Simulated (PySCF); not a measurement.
Consider C$_{6}$H$_{15}$AlN$_{2}$ (AlMe2(amdMe)).

| atom | x (Å) | y (Å) | z (Å) |
| --- | --- | --- | --- |
| Al | 1.0558 | -0.0051 | 0.7388 |
| C | 0.9246 | -0.0324 | 2.7015 |
| H | -0.1187 | 0.0370 | 3.0514 |
| H | 1.4825 | 0.8003 | 3.1640 |
| H | 1.3492 | -0.9610 | 3.1218 |
| C | 2.8153 | 0.0031 | -0.1432 |
| H | 2.7329 | -0.0647 | -1.2408 |
| H | 3.4466 | -0.8386 | 0.1909 |
| H | 3.3811 | 0.9235 | 0.0845 |
| N | -0.2878 | 1.0999 | -0.1587 |
| C | -0.7081 | 2.4366 | -0.4497 |
| C | -0.9088 | 0.0068 | -0.5891 |
| C | -2.1277 | 0.0163 | -1.4554 |
| N | -0.2915 | -1.0943 | -0.1759 |
| C | -0.7088 | -2.4252 | -0.4963 |
| H | -0.7555 | 2.6476 | -1.5341 |
| H | 0.0104 | 3.1459 | -0.0159 |
| H | -1.6985 | 2.6809 | -0.0208 |
| H | -1.8269 | 0.0437 | -2.5155 |
| H | -2.7472 | 0.9014 | -1.2609 |
| H | -2.7332 | -0.8863 | -1.3021 |
| H | -0.0032 | -3.1430 | -0.0554 |
| H | -0.7304 | -2.6207 | -1.5845 |
| H | -1.7099 | -2.6723 | -0.0948 |

Geometry: PBE0-D3(BJ)/def2-SVP.

All numbers below come from PBE0/pcSseg-1 Al:pcSseg-2, SCF density, gas phase, non-relativistic in PySCF.

### What will maps of the electron density and electron localisation function show?

C–N (1.33 Å): the density is about 2.5 e/Å³ at the midpoint; the ELF peaks at about 0.90 between the atoms, as expected for localised, covalent bonding.
C–C (1.50 Å): ρ at the midpoint is about 1.7 e/Å³; the ELF peaks at about 0.95 between the atoms (a covalent bond).
Al–N (1.96 Å): ρ at the midpoint is about 0.6 e/Å³; the ELF peaks at about 0.90 in the valence shell of N, 0.7 Å from its nucleus, and is about 0.70 at the midpoint.
C–H (1.10 Å): the density is about 2 e/Å³ at the midpoint; the ELF climbs to about 1 towards the hydrogen, as it does in any bond to H; a covalent bond by its length.

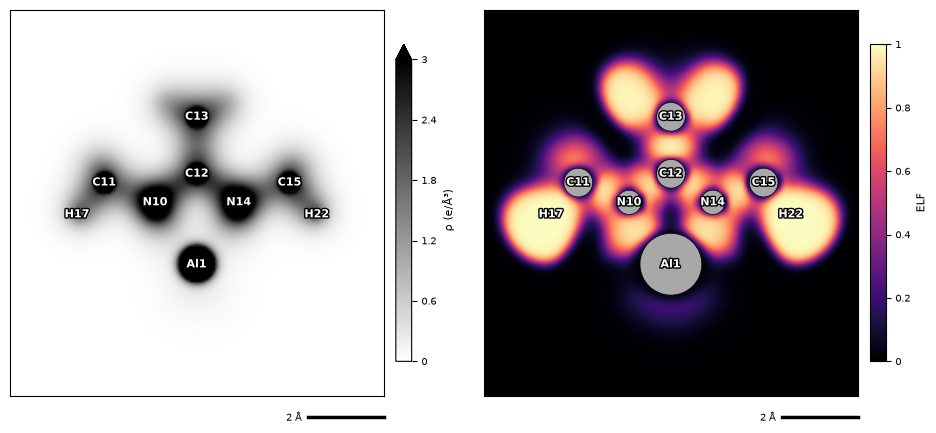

Computed electron density and electron localisation function on the plane of atoms N14, C15 and H22, in this order. Grey discs cover the atomic cores in the ELF map. 

Time and hardware: the PBE0/pcSseg-1 Al:pcSseg-2 NMR shielding run behind this (24 atoms in its input) took 42 s of wall time on 2 threads of Intel Xeon Platinum 8488C, with a peak memory of 2.1 GiB. The host was shared with other jobs.
